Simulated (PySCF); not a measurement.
```xyz
31

Si    1.0833   -0.5028    0.3826
C     1.5576   -0.6829    2.1768
H     1.7234   -1.7448    2.4169
H     0.7592   -0.3153    2.8395
H     2.4821   -0.1303    2.4041
C     2.4567   -1.0368   -0.7566
H     2.6572   -2.1133   -0.6437
H     3.3820   -0.4885   -0.5204
H     2.2071   -0.8408   -1.8093
O     0.7470    1.0786   -0.0393
C    -0.2122    1.8883    0.6158
C    -1.0296    2.6098   -0.4398
C     0.4912    2.8498    1.5584
H    -0.8974    1.2495    1.2100
H    -0.3685    3.2285   -1.0661
H    -1.7875    3.2614    0.0208
H    -1.5421    1.8895   -1.0942
H     1.0585    2.3016    2.3250
H     1.1983    3.4765    0.9933
H    -0.2299    3.5070    2.0679
O    -0.2933   -1.4304    0.2257
C    -1.3298   -1.3632   -0.7296
C    -2.2202   -2.5729   -0.5210
C    -0.8003   -1.2736   -2.1521
H    -1.9299   -0.4526   -0.5311
H    -1.6562   -3.4969   -0.7229
H    -3.0945   -2.5419   -1.1884
H    -2.5725   -2.6098    0.5198
H    -0.2176   -0.3512   -2.2967
H    -0.1542   -2.1372   -2.3765
H    -1.6295   -1.2664   -2.8756
```

Geometry: PBE0-D3(BJ)/def2-SVP.

All numbers below come from PBE0/pcSseg-1, SCF density, gas phase, non-relativistic (PySCF 2.14.0).

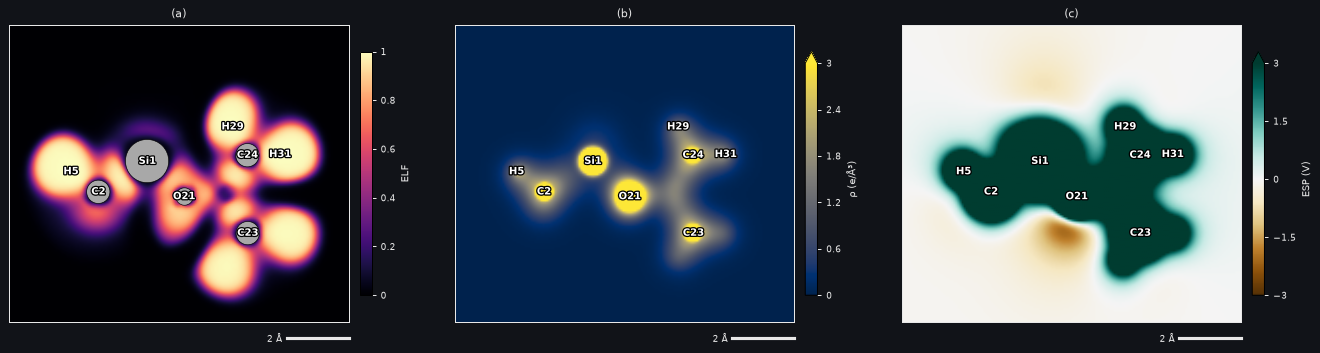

C8H20O2Si (SMILES CC(C)O[Si](C)(C)OC(C)C). (a) ELF; (b) total electron density; (c) electrostatic potential on the plane of atoms C2, Si1 and O21. Grey discs cover the atomic cores in the ELF map.

> What does the map show?

- The plane passes through Si, C, H and O nuclei.
- Si–O (1.67 Å): the density is about 1.1 e/Å³ at the midpoint; the ELF peaks at about 0.85 between the atoms; a shared but strongly polarised pair.
- C–Si (1.86 Å): the density is about 0.99 e/Å³ at the midpoint; the ELF peaks at about 0.95 between the atoms: localised, covalent bonding.
- C–H (1.10 Å): ρ is about 1.9 e/Å³ halfway; the ELF climbs to about 1 towards the hydrogen, as it does in any bond to H; an ordinary covalent bond to hydrogen.
- The ELF also peaks beside O21, away from the bonds: lone-pair regions.
- Outside the dense part of the molecule the potential is most negative (−2.1 V) near O21.

Timing: the PBE0/pcSseg-1 NMR shielding run behind this (31 atoms in its input) took 62 s of wall time on 2 threads of AMD EPYC 7R43, with a peak memory of 2.2 GiB. The host was shared with other jobs, which can slow a run.
